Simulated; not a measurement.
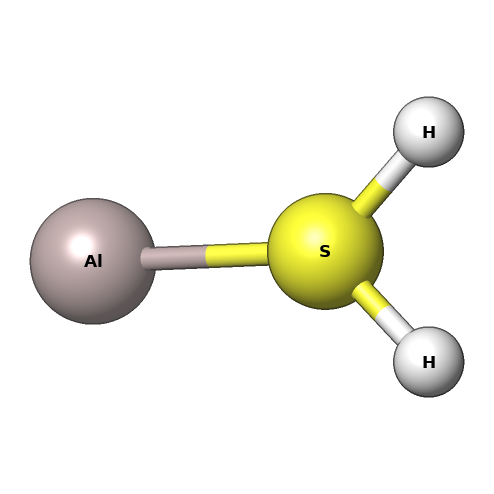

Ball-and-stick drawing of a structure. Every bond is drawn as one stick, whatever its order.

The species has charge −1 and is a spin singlet. The computed structure is the end point of a PBE0-D4/def2-TZVPD optimisation. No frequency run is at hand to confirm it as a minimum.

What does the picture show?

Formula AlH₂S⁻. All atoms lie on one plane.

Cost: the PBE0-D4/def2-TZVPD run behind this (4 atoms in its input) took 11 s (wall time) on 2 threads of Arm Neoverse V2. The host was shared, and the program was a development build.
